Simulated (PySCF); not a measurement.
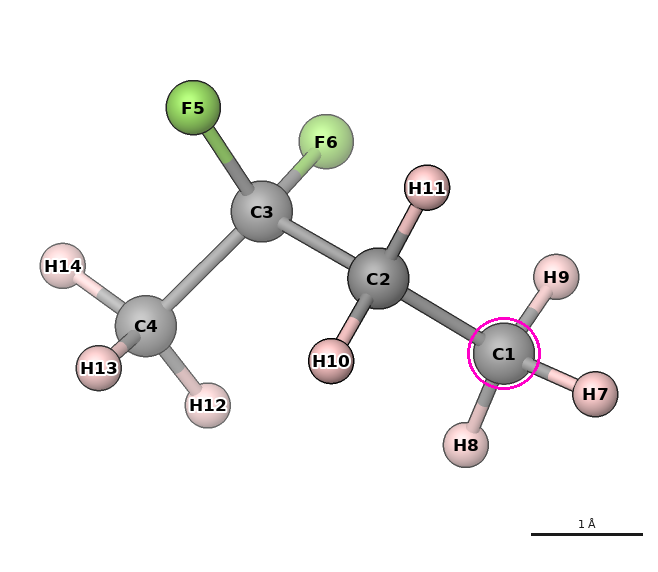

Orthographic view. Distant atoms are faded towards the background colour. Geometry: a frame of a GFN2-xTB molecular-dynamics simulation, not a minimum.

### Which atoms are bonded to the circled atom?

The circled atom is C1; it is bonded to C2, H7, H8, H9.

### Which two atoms are farthest apart in space?

H7 and H14, 5.30 Å.

### What is the shortest path along bonds from the circled atom to H13?

C1–C2–C3–C4–H13, 4 bonds; through space the two are 3.66 Å apart.

### Of C4 and H13, which is nearer the viewer?

H13; the bond to C4 points away from the viewer, so it looks shorter than its 1.10 Å.

Cost: the PBE0/pcSseg-1 NMR shielding run behind this (14 atoms in its input) took 33 s of wall time on one thread (processor not recorded).
